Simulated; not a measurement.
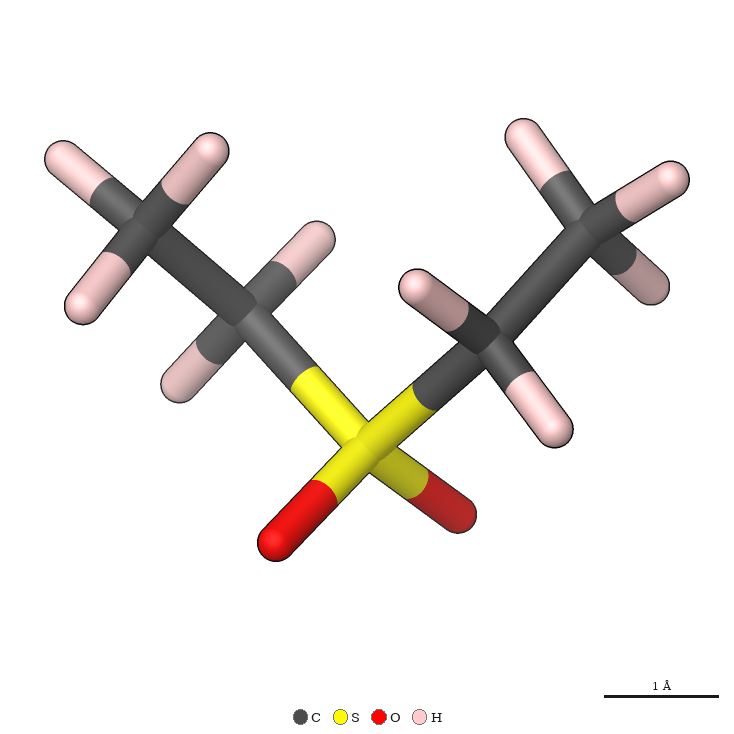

The picture shows the input geometry.

Input file:

```yaml
crystal:
  periodic: [false, false, false]
  atoms:
    - {symbol: C, position_ang: [1.637608, -1.085718, 0.668705]}
    - {symbol: C, position_ang: [0.788443, -1.044362, -0.583741]}
    - {symbol: S, position_ang: [0.311832, 0.597500, -1.085944]}
    - {symbol: O, position_ang: [-0.525773, 0.460599, -2.248492]}
    - {symbol: O, position_ang: [1.500483, 1.407041, -1.145904]}
    - {symbol: C, position_ang: [-0.690793, 1.231467, 0.243683]}
    - {symbol: C, position_ang: [-1.967564, 0.453490, 0.480364]}
    - {symbol: H, position_ang: [1.069912, -0.791114, 1.553762]}
    - {symbol: H, position_ang: [2.004144, -2.100093, 0.836709]}
    - {symbol: H, position_ang: [2.496885, -0.421071, 0.572387]}
    - {symbol: H, position_ang: [-0.128473, -1.631524, -0.505511]}
    - {symbol: H, position_ang: [1.334706, -1.403254, -1.460746]}
    - {symbol: H, position_ang: [-0.890282, 2.254812, -0.086943]}
    - {symbol: H, position_ang: [-0.049416, 1.290666, 1.125015]}
    - {symbol: H, position_ang: [-2.532988, 0.351895, -0.446654]}
    - {symbol: H, position_ang: [-1.767198, -0.544954, 0.874523]}
    - {symbol: H, position_ang: [-2.591516, 0.974629, 1.208806]}
basis:
  gaussian: {orbitals: def2-SVP}
hamiltonian: {xc: {name: revPBE}, dispersion: d3bjatm}
md: {timestep: 1 fs, n_steps: 20, ensemble: nve, temperature: 1000, initial_velocities: maxwell_boltzmann, seed: 393}
```

Command:

```sh
dft run in.yaml --threads 2 --pin off --events-out ev --progress --plain --max-ram 32768MiB --backend cpu
```

Result (its end):

```
mean field -19223.70920208 eV, -706.4582828783 hartree, gradient 1.1e-5 eV, S^2 0.000000; 0 other end points of the search recorded, 0 dependent functions left out
the calculation of the forces begins
reference -19223.70924550 eV, -706.4582844741 hartree; 33, 33 occupied and 119, 119 virtual orbitals, 1703 factors
1703 factors; their error is unknown
mean field -19223.70920208 eV, -706.4582828782 hartree, gradient 1.6e-5 eV, S^2 0.000000; 1 other end points of the search recorded, 0 dependent functions left out
the calculation of the forces begins
reference -19223.70924550 eV, -706.4582844741 hartree; 33, 33 occupied and 119, 119 virtual orbitals, 1703 factors
md step    20: t =    20.00 fs  T =   457.2 K  F+E_penalty+E_count = -19224.83580205 eV  E_kin = 0.886427 eV  conserved = -19223.94937511 eV  (34 SCF iters, 3 dispersion substeps)
Total energy: -19224.83584547 eV, -706.4996862593 hartree
Atom 0 at     1.450154    -1.092031     0.742003 Å, force     1.502990     0.214789     1.623577 eV/Å
Atom 1 at     0.750680    -1.053151    -0.586867 Å, force     1.033686    -1.507565    -0.458687 eV/Å
Atom 2 at     0.321158     0.605003    -1.144551 Å, force     1.527749     1.964330    -1.026803 eV/Å
Atom 3 at    -0.532267     0.344389    -2.391014 Å, force     0.895436     0.806181     1.771928 eV/Å
Atom 4 at     1.587508     1.606015    -1.187712 Å, force    -3.432928    -3.085088     0.183847 eV/Å
Atom 5 at    -0.627037     1.143410     0.368918 Å, force    -0.050324     0.911969    -1.460248 eV/Å
Atom 6 at    -1.945345     0.445362     0.579585 Å, force     1.146662    -0.630174     3.745345 eV/Å
Atom 7 at     0.689959    -1.062527     1.612555 Å, force     1.129720    -0.336115    -0.914597 eV/Å
Atom 8 at     2.248736    -1.924494     0.845264 Å, force    -1.444728     0.539817    -0.060166 eV/Å
Atom 9 at     2.106207    -0.192859     0.835975 Å, force    -0.218392     0.059328     0.091644 eV/Å
Atom 10 at    -0.126034    -1.729383    -0.429587 Å, force    -0.158125     0.567458    -1.047054 eV/Å
Atom 11 at     1.403248    -1.396253    -1.446937 Å, force    -0.510372    -0.064320     0.581208 eV/Å
Atom 12 at    -0.578588     2.233937     0.164872 Å, force    -0.938405     0.102466    -0.024116 eV/Å
Atom 13 at     0.051999     1.079338     1.179776 Å, force     1.278810    -0.542534     1.202165 eV/Å
Atom 14 at    -2.480845     0.571974    -0.299218 Å, force    -2.102677     0.057185    -1.901062 eV/Å
Atom 15 at    -1.871054    -0.634909     0.928294 Å, force     0.389903     0.488796    -1.028837 eV/Å
Atom 16 at    -2.413484     0.808954     1.559398 Å, force    -0.049004     0.453476    -1.278142 eV/Å
Dipole moment:    -0.264320    -0.487643     0.865667 e Å
```

The calculation finished and met its thresholds.

The calculation behind this (17 atoms in its input) took 60 s of wall time on 2 threads of AMD EPYC 7R13. The host was shared, so the time is rough. The program was a development build.
